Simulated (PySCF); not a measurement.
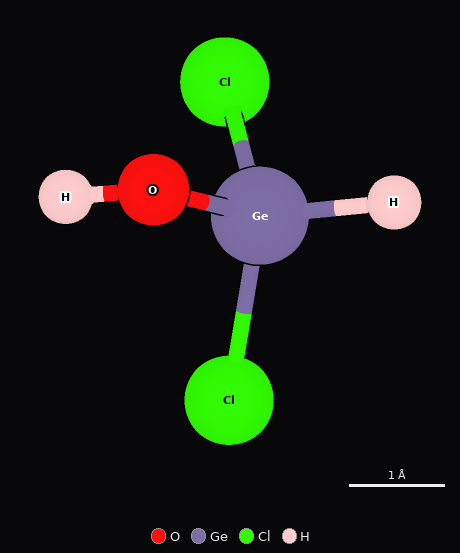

Figure 1. The structure as given in the input (ball-and-stick view, seen at a tilt). Sticks mark near contacts.

## GeH2Cl2O: energy and gradient calculation

GeH2Cl2O, SMILES [OH][GeH]([Cl])[Cl], computed with HF/3-21G, RHF (PySCF 2.14.0).

The geometry comes from this level: PBE0-D4/def2-TZVP.

**Input file (input.py)**
```python
from pyscf import gto, scf

system = gto.Mole()
system.atom = 'input.xyz'
system.spin = 0
system.max_memory = 1860
system.basis = '3-21g'
system.verbose = 4
system.charge = 0
system.build()

mf = scf.RHF(system)
mf.conv_tol = 1e-10
mf.kernel()
if not mf.converged:
    mf = mf.newton().run(mf.mo_coeff, mf.mo_occ)

energy = mf.e_tot
print('E = %.10f Eh' % energy)
grad = mf.nuc_grad_method().kernel()
mf.analyze()
```

**File input.xyz**
```
6

O     -0.161000     1.291000    -0.614200
Ge    -0.065400    -0.148800     0.378900
Cl     1.948500    -0.862600     0.421700
Cl    -1.252400    -1.700600    -0.487400
H      0.126400     1.152000    -1.521000
H     -0.554000     0.204900     1.775700
```

Launch command:
```bash
OMP_NUM_THREADS=1 python input.py
```

**Log**
```
PySCF version 2.14.0

[INPUT] num. atoms = 6
[INPUT] num. electrons = 76
[INPUT] charge = 0
[INPUT] spin (= nelec alpha-beta = 2S) = 0
[INPUT] symmetry False subgroup None
[INPUT] Mole.unit = angstrom
[INPUT] Symbol           X                Y                Z      unit          X                Y                Z       unit  Magmom
[INPUT]  1 O     -0.161000000000   1.291000000000  -0.614200000000 AA   -0.304245906055   2.439636426813  -1.160669785708 Bohr   0.0
[INPUT]  2 Ge    -0.065400000000  -0.148800000000   0.378900000000 AA   -0.123588088547  -0.281191247335   0.716017228598 Bohr   0.0
[INPUT]  3 Cl     1.948500000000  -0.862600000000   0.421700000000 AA    3.682131353715  -1.630077755050   0.796897506729 Bohr   0.0
[INPUT]  4 Cl    -1.252400000000  -1.700600000000  -0.487400000000 AA   -2.366692998405  -3.213668247435  -0.921052513113 Bohr   0.0
[INPUT]  5 H      0.126400000000   1.152000000000  -1.521000000000 AA    0.238861382145   2.176964495499  -2.874273435463 Bohr   0.0
[INPUT]  6 H     -0.554000000000   0.204900000000   1.775700000000 AA   -1.046908273009   0.387204882923   3.355586679390 Bohr   0.0

nuclear repulsion = 472.386035667109
number of shells = 33
number of NR pGTOs = 129
number of NR cGTOs = 61
basis = 3-21g
ecp = {}

******** <class 'pyscf.scf.hf.RHF'> ********
method = RHF
initial guess = minao
damping factor = 0
level_shift factor = 0
DIIS = <class 'pyscf.scf.diis.CDIIS'>
diis_start_cycle = 1
diis_space = 8
diis_damp = 0
SCF conv_tol = 1e-10
SCF conv_tol_grad = None
SCF max_cycles = 50
direct_scf = True
direct_scf_tol = 1e-13
Set gradient conv threshold to 1e-05
Initial guess from minao.
init E= -3053.38847967968
  HOMO = -0.429915257302936  LUMO = 0.00861177680637137  gap/eV = 11.93293
cycle= 1 E= -3055.59741481097  delta_E= -2.21  |g|= 0.51  |ddm|= 2.17
  HOMO = -0.450348021488717  LUMO = 0.0752061951443452  gap/eV = 14.30106
cycle= 2 E= -3055.65267054489  delta_E= -0.0553  |g|= 0.276  |ddm|= 0.84
  HOMO = -0.473161558673868  LUMO = 0.0900534372649693  gap/eV = 15.32586
cycle= 3 E= -3055.66626364549  delta_E= -0.0136  |g|= 0.039  |ddm|= 0.241
  HOMO = -0.477348270815873  LUMO = 0.098668176907907  gap/eV = 15.67421
cycle= 4 E= -3055.6667756419  delta_E= -0.000512  |g|= 0.0114  |ddm|= 0.0585
  HOMO = -0.474947409253533  LUMO = 0.0994649679978634  gap/eV = 15.63056
cycle= 5 E= -3055.66683568353  delta_E= -6e-05  |g|= 0.00285  |ddm|= 0.0206
  HOMO = -0.475547529629895  LUMO = 0.0992433436825086  gap/eV = 15.64086
cycle= 6 E= -3055.66684263839  delta_E= -6.95e-06  |g|= 0.000594  |ddm|= 0.00906
  HOMO = -0.475494175292193  LUMO = 0.0994219928988587  gap/eV = 15.64427
cycle= 7 E= -3055.66684293735  delta_E= -2.99e-07  |g|= 0.000117  |ddm|= 0.00205
  HOMO = -0.475508304078902  LUMO = 0.0994063207743112  gap/eV = 15.64422
cycle= 8 E= -3055.66684294844  delta_E= -1.11e-08  |g|= 2.39e-05  |ddm|= 0.00038
  HOMO = -0.475506052396251  LUMO = 0.0994069398331865  gap/eV = 15.64418
cycle= 9 E= -3055.66684294897  delta_E= -5.28e-10  |g|= 6.04e-06  |ddm|= 7.84e-05
  HOMO = -0.475505987445918  LUMO = 0.0994065923673646  gap/eV = 15.64417
cycle= 10 E= -3055.66684294902  delta_E= -4.64e-11  |g|= 1.08e-06  |ddm|= 2.17e-05
  HOMO = -0.475505881299638  LUMO = 0.0994067587390561  gap/eV = 15.64417
```

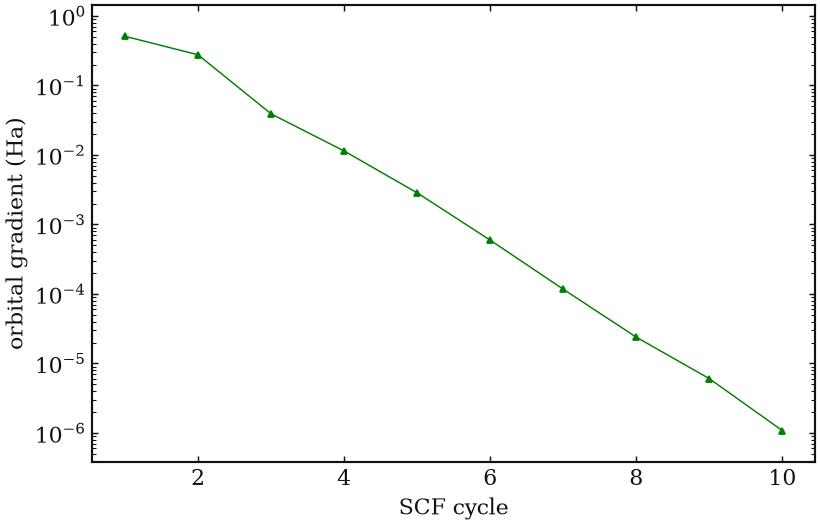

Figure 2. Convergence of the self-consistent field: orbital gradient against the SCF cycle. The residual falls at every step.

```
Extra cycle  E= -3055.66684294901  delta_E= 5.91e-12  |g|= 4.65e-07  |ddm|= 1.99e-06
converged SCF energy = -3055.66684294901
E = -3055.6668429490 Eh

******** <class 'pyscf.grad.rhf.Gradients'> for <class 'pyscf.scf.hf.RHF'> ********
unit = Eh/Bohr
--------------- RHF gradients ---------------
         x                y                z
0 O    -0.0039018855     0.0289276051    -0.0127125901
1 Ge     0.0169153751    -0.0501931799    -0.0135693719
2 Cl    -0.0275774257     0.0094512735    -0.0009955698
3 Cl     0.0166086365     0.0209964204     0.0115305645
4 H     0.0000074370    -0.0121320976     0.0111646438
5 H    -0.0020521373     0.0029499786     0.0045823235
----------------------------------------------
**** SCF Summaries ****
Total Energy =                       -3055.666842949009606
Nuclear Repulsion Energy =             472.386035667108615
One-electron Energy =                -5193.183339173108834
Two-electron Energy =                 1665.130460556990784
Two-electron Coulomb Energy =         1806.684893754199265
DFT Exchange-Correlation Energy =     -141.554433197208482
HOMO-LUMO gap [eV] =                    15.644169775870207
**** MO energy ****
MO #1   energy= -402.842647117518  occ= 2
MO #2   energy= -104.124219615279  occ= 2
MO #3   energy= -104.124017807032  occ= 2
MO #4   energy= -52.0661045841611  occ= 2
MO #5   energy= -46.0784789400657  occ= 2
MO #6   energy= -46.0779694778066  occ= 2
MO #7   energy= -46.0774161063904  occ= 2
MO #8   energy= -20.4974386018847  occ= 2
MO #9   energy= -10.5193375062784  occ= 2
MO #10  energy= -10.5187294750723  occ= 2
MO #11  energy= -7.98215330273156  occ= 2
MO #12  energy= -7.98201558219364  occ= 2
MO #13  energy= -7.9783391969749   occ= 2
MO #14  energy= -7.97829632582946  occ= 2
MO #15  energy= -7.9781244981523   occ= 2
MO #16  energy= -7.97804961756165  occ= 2
MO #17  energy= -7.28495749847053  occ= 2
MO #18  energy= -5.24047949275337  occ= 2
MO #19  energy= -5.23825666799173  occ= 2
MO #20  energy= -5.23625213820102  occ= 2
MO #21  energy= -1.69288021237658  occ= 2
MO #22  energy= -1.69037641393658  occ= 2
MO #23  energy= -1.68732308988505  occ= 2
MO #24  energy= -1.68523863150136  occ= 2
MO #25  energy= -1.68406255877203  occ= 2
MO #26  energy= -1.36455731339271  occ= 2
MO #27  energy= -1.14137187481766  occ= 2
MO #28  energy= -1.11154010464715  occ= 2
MO #29  energy= -0.776292916320148 occ= 2
MO #30  energy= -0.663230991208328 occ= 2
MO #31  energy= -0.59243821620345  occ= 2
MO #32  energy= -0.579935484239065 occ= 2
MO #33  energy= -0.540819112074247 occ= 2
MO #34  energy= -0.510935268745862 occ= 2
MO #35  energy= -0.492730093806019 occ= 2
MO #36  energy= -0.487696137516748 occ= 2
MO #37  energy= -0.480990957525807 occ= 2
MO #38  energy= -0.475505881299638 occ= 2
MO #39  energy= 0.0994067587390561 occ= 0
MO #40  energy= 0.144594658386211  occ= 0
MO #41  energy= 0.151464228427379  occ= 0
MO #42  energy= 0.236634760429569  occ= 0
MO #43  energy= 0.284738614341679  occ= 0
MO #44  energy= 0.344103236151093  occ= 0
MO #45  energy= 0.395418270282128  occ= 0
MO #46  energy= 0.410865611083011  occ= 0
MO #47  energy= 0.50159174881136   occ= 0
MO #48  energy= 0.742769421237189  occ= 0
MO #49  energy= 0.758022472969457  occ= 0
MO #50  energy= 0.789597777709979  occ= 0
MO #51  energy= 0.791034353159593  occ= 0
MO #52  energy= 0.879803123122725  occ= 0
MO #53  energy= 0.881709764256553  occ= 0
MO #54  energy= 0.962363789217555  occ= 0
MO #55  energy= 1.01815780573239   occ= 0
MO #56  energy= 1.26348744575755   occ= 0
MO #57  energy= 1.33395067929085   occ= 0
MO #58  energy= 1.81121948308011   occ= 0
MO #59  energy= 1.90267831126878   occ= 0
MO #60  energy= 2.03254769279197   occ= 0
MO #61  energy= 3.06742868258807   occ= 0
 ** Mulliken pop on meta-lowdin orthogonal AOs  **
 ** Mulliken pop  **
pop of  0 O 1s            1.99984
pop of  0 O 2s            1.66445
pop of  0 O 3s            0.00285
pop of  0 O 2px           1.86449
pop of  0 O 2py           1.70413
pop of  0 O 2pz           1.41291
pop of  0 O 3px           0.00248
pop of  0 O 3py           0.00376
pop of  0 O 3pz           0.00149
pop of  1 Ge 1s           2.00000
pop of  1 Ge 2s           1.99997
pop of  1 Ge 3s           1.99977
pop of  1 Ge 4s           0.99373
pop of  1 Ge 5s           0.00699
pop of  1 Ge 2px          1.99998
pop of  1 Ge 2py          1.99998
pop of  1 Ge 2pz          1.99998
pop of  1 Ge 3px          1.99986
pop of  1 Ge 3py          1.99988
pop of  1 Ge 3pz          1.99991
pop of  1 Ge 4px          0.58616
pop of  1 Ge 4py          0.52842
pop of  1 Ge 4pz          0.74900
pop of  1 Ge 5px          0.02673
pop of  1 Ge 5py          0.02428
pop of  1 Ge 5pz          0.01745
pop of  1 Ge 3dxy         1.99820
pop of  1 Ge 3dyz         1.99530
pop of  1 Ge 3dz^2        1.99729
pop of  1 Ge 3dxz         1.99844
pop of  1 Ge 3dx2-y2      1.99696
pop of  2 Cl 1s           1.99999
pop of  2 Cl 2s           1.99969
pop of  2 Cl 3s           1.88307
pop of  2 Cl 4s           0.00441
pop of  2 Cl 2px          1.99988
pop of  2 Cl 2py          1.99994
pop of  2 Cl 2pz          1.99994
pop of  2 Cl 3px          1.58446
pop of  2 Cl 3py          1.90484
pop of  2 Cl 3pz          1.95115
pop of  2 Cl 4px          0.00175
pop of  2 Cl 4py          0.00101
pop of  2 Cl 4pz          0.00184
pop of  3 Cl 1s           1.99999
pop of  3 Cl 2s           1.99969
pop of  3 Cl 3s           1.88308
pop of  3 Cl 4s           0.00440
pop of  3 Cl 2px          1.99992
pop of  3 Cl 2py          1.99991
pop of  3 Cl 2pz          1.99993
pop of  3 Cl 3px          1.81782
pop of  3 Cl 3py          1.73700
pop of  3 Cl 3pz          1.88569
pop of  3 Cl 4px          0.00163
pop of  3 Cl 4py          0.00110
pop of  3 Cl 4pz          0.00187
pop of  4 H 1s            0.67704
pop of  4 H 2s            0.01117
pop of  5 H 1s            1.07046
pop of  5 H 2s            0.00265
 ** Mulliken atomic charges  **
charge of    0O =     -0.65641
charge of    1Ge =      1.08172
charge of    2Cl =     -0.33196
charge of    3Cl =     -0.33202
charge of    4H =      0.31179
charge of    5H =     -0.07311
Dipole moment(X, Y, Z, Debye): -0.40106,  1.37137,  0.10294
```

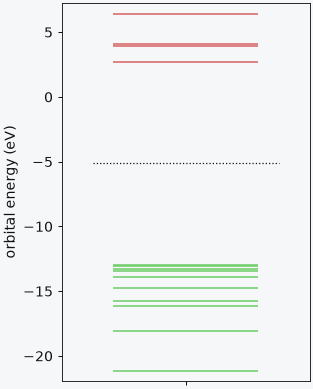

Figure 3. Orbital energies near the frontier; the dotted line parts filled from empty levels, and levels within 0.02 eV of each other stand side by side. Highest filled −12.94 eV, lowest empty 2.71 eV, 15.65 eV apart.

**Summary**

- outcome: converged
- total energy: −3055.666843 hartree
- basis functions: 61
- largest force: 2.812 eV/Å
- HOMO: −12.94 eV
- LUMO: 2.70 eV
- dipole moment: 1.43 D
- hardware: 1 thread of Intel Xeon @ 2.70GHz, 189 GiB of memory available, shared host
- wall time: 3.3 s
- peak memory: 0.13 GiB
